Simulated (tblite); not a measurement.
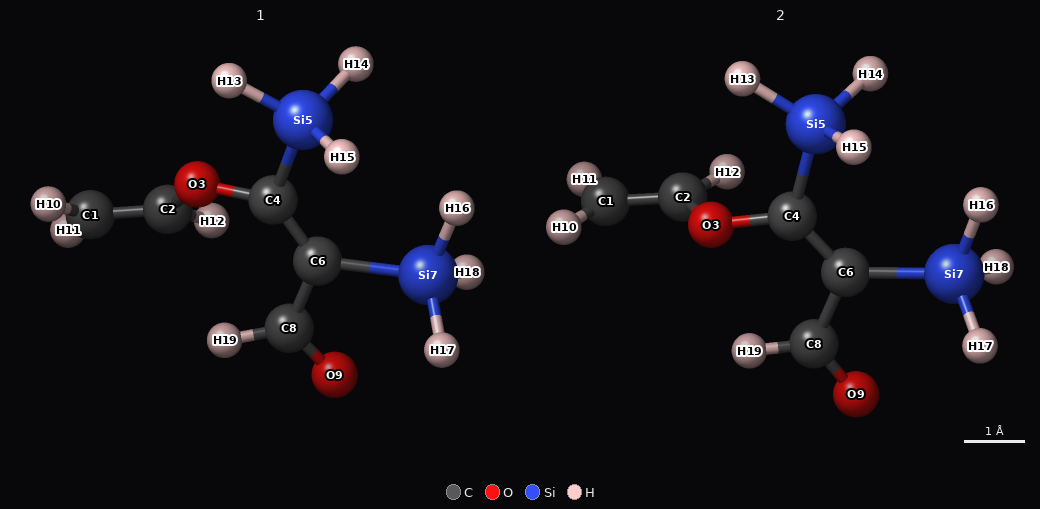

Two geometries of C₅H₁₀O₂Si₂, drawn at one scale. One is the start of a relaxation, the other its converged end. A ball-and-stick model, seen at a tilt.

Computed with tblite, GFN2-xTB geometry optimisation, gas phase. 

Which of the two is the end point?

Structure 1 is the relaxed one. The largest moves after the best rigid fit, 0.86 Å, are those of H11 and H12. Largest moves by element: H 0.86 Å, O 0.70 Å, C 0.29 Å, Si 0.28 Å. Near-neighbour distances that change, for instance: C6–C8 1.494 → 1.442 Å, C6–Si7 1.845 → 1.894 Å, O3–C4 1.403 → 1.358 Å, Si5–H15 1.492 → 1.461 Å. Among the angles between lasting bonds that change: C4–C6–C8 117.5° → 125.8°, Si7–C6–C8 113.8° → 107.3°, O3–C4–Si5 113.2° → 107.3°. Among other motions, groups turn about O3–C4 by about 60°, C2–O3 by about 25°. The energy falls by 38.4 kJ/mol in 82 geometry steps. Cost: 0.8 s on 1 thread of Arm Neoverse V1 (shared host).
